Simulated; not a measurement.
**Run report: AlSiNH₆O, molecular dynamics (part 1 of 4)**

The run: molecular dynamics of AlSiNH₆O. Method and program: RKS B3LYP-D4/6-31G*.

It belongs to a series of runs on one base structure; here: dynamics from the last frame of an earlier run. Figures and captions count atoms from 1; the log counts them from 0 in places.

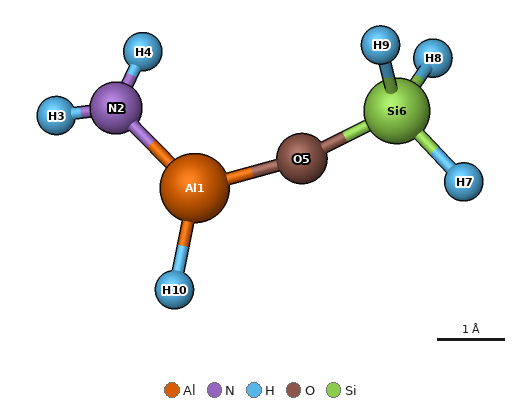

The input geometry (ball-and-stick view, seen at a tilt; atoms are numbered from 1 in the order of the input). Sticks mark near contacts. Bond lengths as drawn: Al–H 1.58 Å, Al–N 1.80 Å, Al–O 1.70 Å, H–N 0.98 to 1.01 Å, H–Si 1.49 to 1.51 Å and O–Si 1.65 Å.

### Input
```yaml
crystal:
  periodic: [false, false, false]
  atoms:
    - { symbol: Al, position_ang: [-0.167139, -0.449963, 0.142911] }
    - { symbol: "N", position_ang: [0.078138, -0.247543, 1.918503] }
    - { symbol: H, position_ang: [-0.493109, 0.162903, 2.60382] }
    - { symbol: H, position_ang: [1.041963, -0.212876, 2.211242] }
    - { symbol: O, position_ang: [1.15177, -0.840152, -0.848028] }
    - { symbol: Si, position_ang: [2.500288, -1.472764, -1.558866] }
    - { symbol: H, position_ang: [2.339139, -1.353202, -3.038241] }
    - { symbol: H, position_ang: [3.73664, -0.660326, -1.248593] }
    - { symbol: H, position_ang: [2.744802, -2.83335, -0.964979] }
    - { symbol: H, position_ang: [-1.493133, -0.053853, -0.609196] }
basis:
  gaussian: { orbitals: "6-31G*" }
hamiltonian:
  xc: b3lyp
  dispersion: d4
md:
  timestep: 0.5
  n_steps: 150
  ensemble: nve
  temperature: 300.0
  initial_velocities: maxwell_boltzmann
  seed: 176534
  masses: [{ species: H, mass: 10.0 }]
```

Command:
```bash
dft run input.yaml --threads 1 --pin off --max-ram 2048MiB --backend cpu --events-out ev --progress --plain --runs-dir out
```

### Log
```
Engine: dft, x86_64-unknown-linux-gnu
Functional definition: B3LYP
  parameter a0 = 0.2
  parameter ax = 0.72
  parameter ac = 0.81
  exchange = (1 - a0 - ax)*slater_x + ax*b88_x + a0*exact_x
  correlation = (1 - ac)*vwn_rpa_c + ac*lyp_c
845 factors; integrals over basis functions are off by at most 7.3e-4 eV
mean field evaluation 1: about -18100.6075 eV, gradient 8.0e1 eV
mean field evaluation 2: about -18067.1713 eV, gradient 1.4e2 eV
mean field evaluation 4: about -18112.4683 eV, gradient 5.9e0 eV
mean field evaluation 8: about -18112.5501 eV, gradient 1.4e-1 eV
mean field -18112.55016643 eV, -665.6239414888 hartree, gradient 3.4e-5 eV, S^2 0.000000; 0 other end points of the search recorded, 0 dependent functions left out
the calculation of the forces begins
reference -18112.55044979 eV, -665.6239519020 hartree; 24, 24 occupied and 56, 56 virtual orbitals, 845 factors
md step     0: t =     0.00 fs  T =   300.0 K  F+E_penalty+E_count = -18112.83525021 eV  E_kin = 0.310224 eV  conserved = -18112.52502621 eV  (25 SCF iters)
these checks for a lower state are left out or cut short: starts, cluster_reference, orbital_swaps, neighbouring_geometries, increment
845 factors; integrals over basis functions are off by at most 7.3e-4 eV
mean field evaluation 16: about -18112.5306 eV, gradient 3.3e-1 eV
mean field -18112.54477966 eV, -665.6237435286 hartree, gradient 1.0e-5 eV, S^2 0.000000; 0 other end points of the search recorded, 0 dependent functions left out
the calculation of the forces begins
reference -18112.54506316 eV, -665.6237539472 hartree; 24, 24 occupied and 56, 56 virtual orbitals, 845 factors
md step     1: t =     0.50 fs  T =   294.8 K  F+E_penalty+E_count = -18112.82980036 eV  E_kin = 0.304800 eV  conserved = -18112.52500007 eV  (23 SCF iters)
[... from here on the SCF iterations and repeated set-up lines of each step are left out, up to the last step ...]
md step     2: t =     1.00 fs  T =   289.3 K  F+E_penalty+E_count = -18112.82418167 eV  E_kin = 0.299205 eV  conserved = -18112.52497692 eV  (23 SCF iters)
md step     3: t =     1.50 fs  T =   284.1 K  F+E_penalty+E_count = -18112.81874834 eV  E_kin = 0.293789 eV  conserved = -18112.52495976 eV  (23 SCF iters)
md step     4: t =     2.00 fs  T =   279.3 K  F+E_penalty+E_count = -18112.81376307 eV  E_kin = 0.288813 eV  conserved = -18112.52495029 eV  (23 SCF iters)
md step     5: t =     2.50 fs  T =   275.0 K  F+E_penalty+E_count = -18112.80936968 eV  E_kin = 0.284421 eV  conserved = -18112.52494904 eV  (22 SCF iters)
md step     6: t =     3.00 fs  T =   271.4 K  F+E_penalty+E_count = -18112.80558554 eV  E_kin = 0.280630 eV  conserved = -18112.52495509 eV  (23 SCF iters)
md step     7: t =     3.50 fs  T =   268.2 K  F+E_penalty+E_count = -18112.80231485 eV  E_kin = 0.277348 eV  conserved = -18112.52496651 eV  (23 SCF iters)
md step     8: t =     4.00 fs  T =   265.4 K  F+E_penalty+E_count = -18112.79937794 eV  E_kin = 0.274397 eV  conserved = -18112.52498069 eV  (23 SCF iters)
md step     9: t =     4.50 fs  T =   262.6 K  F+E_penalty+E_count = -18112.79655079 eV  E_kin = 0.271556 eV  conserved = -18112.52499492 eV  (23 SCF iters)
md step    10: t =     5.00 fs  T =   259.7 K  F+E_penalty+E_count = -18112.79360684 eV  E_kin = 0.268600 eV  conserved = -18112.52500680 eV  (23 SCF iters)
md step    11: t =     5.50 fs  T =   256.6 K  F+E_penalty+E_count = -18112.79035489 eV  E_kin = 0.265340 eV  conserved = -18112.52501466 eV  (22 SCF iters)
md step    12: t =     6.00 fs  T =   253.0 K  F+E_penalty+E_count = -18112.78666701 eV  E_kin = 0.261650 eV  conserved = -18112.52501715 eV  (22 SCF iters)
md step    13: t =     6.50 fs  T =   249.0 K  F+E_penalty+E_count = -18112.78249604 eV  E_kin = 0.257482 eV  conserved = -18112.52501419 eV  (23 SCF iters)
md step    14: t =     7.00 fs  T =   244.5 K  F+E_penalty+E_count = -18112.77787916 eV  E_kin = 0.252873 eV  conserved = -18112.52500639 eV  (22 SCF iters)
md step    15: t =     7.50 fs  T =   239.8 K  F+E_penalty+E_count = -18112.77293080 eV  E_kin = 0.247936 eV  conserved = -18112.52499472 eV  (23 SCF iters)
md step    16: t =     8.00 fs  T =   234.8 K  F+E_penalty+E_count = -18112.76782748 eV  E_kin = 0.242847 eV  conserved = -18112.52498066 eV  (22 SCF iters)
md step    17: t =     8.50 fs  T =   230.0 K  F+E_penalty+E_count = -18112.76278670 eV  E_kin = 0.237821 eV  conserved = -18112.52496542 eV  (23 SCF iters)
md step    18: t =     9.00 fs  T =   225.4 K  F+E_penalty+E_count = -18112.75804525 eV  E_kin = 0.233095 eV  conserved = -18112.52495062 eV  (23 SCF iters)
md step    19: t =     9.50 fs  T =   221.4 K  F+E_penalty+E_count = -18112.75383664 eV  E_kin = 0.228899 eV  conserved = -18112.52493728 eV  (23 SCF iters)
md step    20: t =    10.00 fs  T =   218.0 K  F+E_penalty+E_count = -18112.75037331 eV  E_kin = 0.225447 eV  conserved = -18112.52492634 eV  (23 SCF iters)
md step    21: t =    10.50 fs  T =   215.6 K  F+E_penalty+E_count = -18112.74783232 eV  E_kin = 0.222914 eV  conserved = -18112.52491827 eV  (24 SCF iters)
md step    22: t =    11.00 fs  T =   214.1 K  F+E_penalty+E_count = -18112.74634691 eV  E_kin = 0.221434 eV  conserved = -18112.52491327 eV  (23 SCF iters)
md step    23: t =    11.50 fs  T =   213.8 K  F+E_penalty+E_count = -18112.74600282 eV  E_kin = 0.221092 eV  conserved = -18112.52491126 eV  (23 SCF iters)
md step    24: t =    12.00 fs  T =   214.6 K  F+E_penalty+E_count = -18112.74683905 eV  E_kin = 0.221927 eV  conserved = -18112.52491192 eV  (23 SCF iters)
md step    25: t =    12.50 fs  T =   216.6 K  F+E_penalty+E_count = -18112.74885172 eV  E_kin = 0.223937 eV  conserved = -18112.52491490 eV  (23 SCF iters)
md step    26: t =    13.00 fs  T =   219.6 K  F+E_penalty+E_count = -18112.75199930 eV  E_kin = 0.227079 eV  conserved = -18112.52491981 eV  (22 SCF iters)
md step    27: t =    13.50 fs  T =   223.7 K  F+E_penalty+E_count = -18112.75620791 eV  E_kin = 0.231282 eV  conserved = -18112.52492639 eV  (23 SCF iters)
md step    28: t =    14.00 fs  T =   228.6 K  F+E_penalty+E_count = -18112.76137506 eV  E_kin = 0.236440 eV  conserved = -18112.52493460 eV  (23 SCF iters)
md step    29: t =    14.50 fs  T =   234.4 K  F+E_penalty+E_count = -18112.76737105 eV  E_kin = 0.242427 eV  conserved = -18112.52494444 eV  (23 SCF iters)
md step    30: t =    15.00 fs  T =   240.9 K  F+E_penalty+E_count = -18112.77403841 eV  E_kin = 0.249082 eV  conserved = -18112.52495611 eV  (23 SCF iters)
md step    31: t =    15.50 fs  T =   247.8 K  F+E_penalty+E_count = -18112.78118973 eV  E_kin = 0.256220 eV  conserved = -18112.52496977 eV  (23 SCF iters)
md step    32: t =    16.00 fs  T =   254.9 K  F+E_penalty+E_count = -18112.78860588 eV  E_kin = 0.263620 eV  conserved = -18112.52498544 eV  (23 SCF iters)
md step    33: t =    16.50 fs  T =   262.1 K  F+E_penalty+E_count = -18112.79603678 eV  E_kin = 0.271034 eV  conserved = -18112.52500247 eV  (22 SCF iters)
md step    34: t =    17.00 fs  T =   269.0 K  F+E_penalty+E_count = -18112.80320862 eV  E_kin = 0.278188 eV  conserved = -18112.52502047 eV  (23 SCF iters)
md step    35: t =    17.50 fs  T =   275.4 K  F+E_penalty+E_count = -18112.80983620 eV  E_kin = 0.284798 eV  conserved = -18112.52503816 eV  (23 SCF iters)
md step    36: t =    18.00 fs  T =   281.0 K  F+E_penalty+E_count = -18112.81564434 eV  E_kin = 0.290591 eV  conserved = -18112.52505363 eV  (23 SCF iters)
md step    37: t =    18.50 fs  T =   285.6 K  F+E_penalty+E_count = -18112.82039640 eV  E_kin = 0.295332 eV  conserved = -18112.52506474 eV  (22 SCF iters)
md step    38: t =    19.00 fs  T =   289.0 K  F+E_penalty+E_count = -18112.82392645 eV  E_kin = 0.298857 eV  conserved = -18112.52506951 eV  (23 SCF iters)
md step    39: t =    19.50 fs  T =   291.2 K  F+E_penalty+E_count = -18112.82617027 eV  E_kin = 0.301104 eV  conserved = -18112.52506628 eV  (23 SCF iters)
md step    40: t =    20.00 fs  T =   292.2 K  F+E_penalty+E_count = -18112.82718963 eV  E_kin = 0.302135 eV  conserved = -18112.52505427 eV  (23 SCF iters)
md step    41: t =    20.50 fs  T =   292.2 K  F+E_penalty+E_count = -18112.82718317 eV  E_kin = 0.302149 eV  conserved = -18112.52503393 eV  (22 SCF iters)
md step    42: t =    21.00 fs  T =   291.5 K  F+E_penalty+E_count = -18112.82647889 eV  E_kin = 0.301472 eV  conserved = -18112.52500693 eV  (22 SCF iters)
md step    43: t =    21.50 fs  T =   290.6 K  F+E_penalty+E_count = -18112.82550629 eV  E_kin = 0.300530 eV  conserved = -18112.52497629 eV  (26 SCF iters)
md step    44: t =    22.00 fs  T =   289.9 K  F+E_penalty+E_count = -18112.82474897 eV  E_kin = 0.299803 eV  conserved = -18112.52494601 eV  (23 SCF iters)
md step    45: t =    22.50 fs  T =   289.9 K  F+E_penalty+E_count = -18112.82468320 eV  E_kin = 0.299763 eV  conserved = -18112.52492035 eV  (22 SCF iters)
md step    46: t =    23.00 fs  T =   290.9 K  F+E_penalty+E_count = -18112.82571162 eV  E_kin = 0.300808 eV  conserved = -18112.52490323 eV  (23 SCF iters)
md step    47: t =    23.50 fs  T =   293.2 K  F+E_penalty+E_count = -18112.82810262 eV  E_kin = 0.303205 eV  conserved = -18112.52489756 eV  (23 SCF iters)
md step    48: t =    24.00 fs  T =   296.9 K  F+E_penalty+E_count = -18112.83194600 eV  E_kin = 0.307041 eV  conserved = -18112.52490453 eV  (23 SCF iters)
md step    49: t =    24.50 fs  T =   301.9 K  F+E_penalty+E_count = -18112.83713362 eV  E_kin = 0.312210 eV  conserved = -18112.52492390 eV  (23 SCF iters)
md step    50: t =    25.00 fs  T =   307.9 K  F+E_penalty+E_count = -18112.84336657 eV  E_kin = 0.318414 eV  conserved = -18112.52495282 eV  (23 SCF iters)
md step    51: t =    25.50 fs  T =   314.5 K  F+E_penalty+E_count = -18112.85019162 eV  E_kin = 0.325204 eV  conserved = -18112.52498803 eV  (22 SCF iters)
md step    52: t =    26.00 fs  T =   321.1 K  F+E_penalty+E_count = -18112.85705508 eV  E_kin = 0.332030 eV  conserved = -18112.52502520 eV  (22 SCF iters)
md step    53: t =    26.50 fs  T =   327.2 K  F+E_penalty+E_count = -18112.86336929 eV  E_kin = 0.338309 eV  conserved = -18112.52506009 eV  (23 SCF iters)
md step    54: t =    27.00 fs  T =   332.2 K  F+E_penalty+E_count = -18112.86857904 eV  E_kin = 0.343490 eV  conserved = -18112.52508892 eV  (22 SCF iters)
md step    55: t =    27.50 fs  T =   335.7 K  F+E_penalty+E_count = -18112.87222018 eV  E_kin = 0.347111 eV  conserved = -18112.52510907 eV  (22 SCF iters)
md step    56: t =    28.00 fs  T =   337.3 K  F+E_penalty+E_count = -18112.87396253 eV  E_kin = 0.348844 eV  conserved = -18112.52511889 eV  (23 SCF iters)
md step    57: t =    28.50 fs  T =   337.0 K  F+E_penalty+E_count = -18112.87363559 eV  E_kin = 0.348517 eV  conserved = -18112.52511816 eV  (23 SCF iters)
md step    58: t =    29.00 fs  T =   334.7 K  F+E_penalty+E_count = -18112.87123527 eV  E_kin = 0.346128 eV  conserved = -18112.52510770 eV  (23 SCF iters)
md step    59: t =    29.50 fs  T =   330.6 K  F+E_penalty+E_count = -18112.86691405 eV  E_kin = 0.341826 eV  conserved = -18112.52508851 eV  (23 SCF iters)
md step    60: t =    30.00 fs  T =   324.8 K  F+E_penalty+E_count = -18112.86096083 eV  E_kin = 0.335898 eV  conserved = -18112.52506282 eV  (23 SCF iters)
md step    61: t =    30.50 fs  T =   317.9 K  F+E_penalty+E_count = -18112.85377013 eV  E_kin = 0.328737 eV  conserved = -18112.52503277 eV  (23 SCF iters)
md step    62: t =    31.00 fs  T =   310.2 K  F+E_penalty+E_count = -18112.84580853 eV  E_kin = 0.320808 eV  conserved = -18112.52500068 eV  (23 SCF iters)
md step    63: t =    31.50 fs  T =   302.3 K  F+E_penalty+E_count = -18112.83757947 eV  E_kin = 0.312611 eV  conserved = -18112.52496839 eV  (23 SCF iters)
md step    64: t =    32.00 fs  T =   294.6 K  F+E_penalty+E_count = -18112.82959082 eV  E_kin = 0.304653 eV  conserved = -18112.52493785 eV  (23 SCF iters)
md step    65: t =    32.50 fs  T =   287.6 K  F+E_penalty+E_count = -18112.82232478 eV  E_kin = 0.297414 eV  conserved = -18112.52491064 eV  (23 SCF iters)
md step    66: t =    33.00 fs  T =   281.7 K  F+E_penalty+E_count = -18112.81621277 eV  E_kin = 0.291325 eV  conserved = -18112.52488798 eV  (27 SCF iters)
md step    67: t =    33.50 fs  T =   277.3 K  F+E_penalty+E_count = -18112.81161510 eV  E_kin = 0.286744 eV  conserved = -18112.52487072 eV  (22 SCF iters)
md step    68: t =    34.00 fs  T =   274.6 K  F+E_penalty+E_count = -18112.80880589 eV  E_kin = 0.283946 eV  conserved = -18112.52485984 eV  (22 SCF iters)
md step    69: t =    34.50 fs  T =   273.8 K  F+E_penalty+E_count = -18112.80796107 eV  E_kin = 0.283106 eV  conserved = -18112.52485524 eV  (23 SCF iters)
md step    70: t =    35.00 fs  T =   274.9 K  F+E_penalty+E_count = -18112.80915337 eV  E_kin = 0.284296 eV  conserved = -18112.52485729 eV  (23 SCF iters)
md step    71: t =    35.50 fs  T =   278.0 K  F+E_penalty+E_count = -18112.81234874 eV  E_kin = 0.287483 eV  conserved = -18112.52486589 eV  (23 SCF iters)
md step    72: t =    36.00 fs  T =   282.9 K  F+E_penalty+E_count = -18112.81740743 eV  E_kin = 0.292527 eV  conserved = -18112.52488077 eV  (22 SCF iters)
md step    73: t =    36.50 fs  T =   289.3 K  F+E_penalty+E_count = -18112.82408847 eV  E_kin = 0.299187 eV  conserved = -18112.52490160 eV  (22 SCF iters)
md step    74: t =    37.00 fs  T =   297.0 K  F+E_penalty+E_count = -18112.83205670 eV  E_kin = 0.307129 eV  conserved = -18112.52492755 eV  (23 SCF iters)
md step    75: t =    37.50 fs  T =   305.5 K  F+E_penalty+E_count = -18112.84089423 eV  E_kin = 0.315936 eV  conserved = -18112.52495778 eV  (22 SCF iters)
md step    76: t =    38.00 fs  T =   314.4 K  F+E_penalty+E_count = -18112.85011510 eV  E_kin = 0.325124 eV  conserved = -18112.52499145 eV  (22 SCF iters)
md step    77: t =    38.50 fs  T =   323.1 K  F+E_penalty+E_count = -18112.85918316 eV  E_kin = 0.334156 eV  conserved = -18112.52502678 eV  (23 SCF iters)
md step    78: t =    39.00 fs  T =   331.2 K  F+E_penalty+E_count = -18112.86753672 eV  E_kin = 0.342474 eV  conserved = -18112.52506245 eV  (23 SCF iters)
md step    79: t =    39.50 fs  T =   338.0 K  F+E_penalty+E_count = -18112.87461509 eV  E_kin = 0.349519 eV  conserved = -18112.52509590 eV  (22 SCF iters)
md step    80: t =    40.00 fs  T =   343.1 K  F+E_penalty+E_count = -18112.87989334 eV  E_kin = 0.354768 eV  conserved = -18112.52512539 eV  (23 SCF iters)
md step    81: t =    40.50 fs  T =   346.0 K  F+E_penalty+E_count = -18112.88291732 eV  E_kin = 0.357769 eV  conserved = -18112.52514818 eV  (23 SCF iters)
md step    82: t =    41.00 fs  T =   346.4 K  F+E_penalty+E_count = -18112.88334363 eV  E_kin = 0.358182 eV  conserved = -18112.52516181 eV  (23 SCF iters)
md step    83: t =    41.50 fs  T =   344.1 K  F+E_penalty+E_count = -18112.88097752 eV  E_kin = 0.355814 eV  conserved = -18112.52516402 eV  (23 SCF iters)
md step    84: t =    42.00 fs  T =   339.1 K  F+E_penalty+E_count = -18112.87580612 eV  E_kin = 0.350653 eV  conserved = -18112.52515334 eV  (23 SCF iters)
md step    85: t =    42.50 fs  T =   331.6 K  F+E_penalty+E_count = -18112.86802082 eV  E_kin = 0.342892 eV  conserved = -18112.52512921 eV  (22 SCF iters)
md step    86: t =    43.00 fs  T =   322.0 K  F+E_penalty+E_count = -18112.85802381 eV  E_kin = 0.332931 eV  conserved = -18112.52509250 eV  (23 SCF iters)
md step    87: t =    43.50 fs  T =   310.8 K  F+E_penalty+E_count = -18112.84641292 eV  E_kin = 0.321367 eV  conserved = -18112.52504560 eV  (22 SCF iters)
md step    88: t =    44.00 fs  T =   298.8 K  F+E_penalty+E_count = -18112.83394217 eV  E_kin = 0.308950 eV  conserved = -18112.52499247 eV  (23 SCF iters)
md step    89: t =    44.50 fs  T =   286.7 K  F+E_penalty+E_count = -18112.82145831 eV  E_kin = 0.296520 eV  conserved = -18112.52493840 eV  (22 SCF iters)
md step    90: t =    45.00 fs  T =   275.5 K  F+E_penalty+E_count = -18112.80981815 eV  E_kin = 0.284929 eV  conserved = -18112.52488937 eV  (26 SCF iters)
md step    91: t =    45.50 fs  T =   265.9 K  F+E_penalty+E_count = -18112.79979626 eV  E_kin = 0.274945 eV  conserved = -18112.52485099 eV  (23 SCF iters)
md step    92: t =    46.00 fs  T =   258.4 K  F+E_penalty+E_count = -18112.79199678 eV  E_kin = 0.267169 eV  conserved = -18112.52482790 eV  (23 SCF iters)
md step    93: t =    46.50 fs  T =   253.3 K  F+E_penalty+E_count = -18112.78678269 eV  E_kin = 0.261960 eV  conserved = -18112.52482276 eV  (22 SCF iters)
```

Timing: the B3LYP-D4/6-31G* dynamics run behind this (10 atoms in its input) took 6.6 min on one thread of Intel Xeon Platinum 8488C (Sapphire Rapids), with a peak memory of 0.18 GiB. The host was shared with other jobs. The program was a development build.
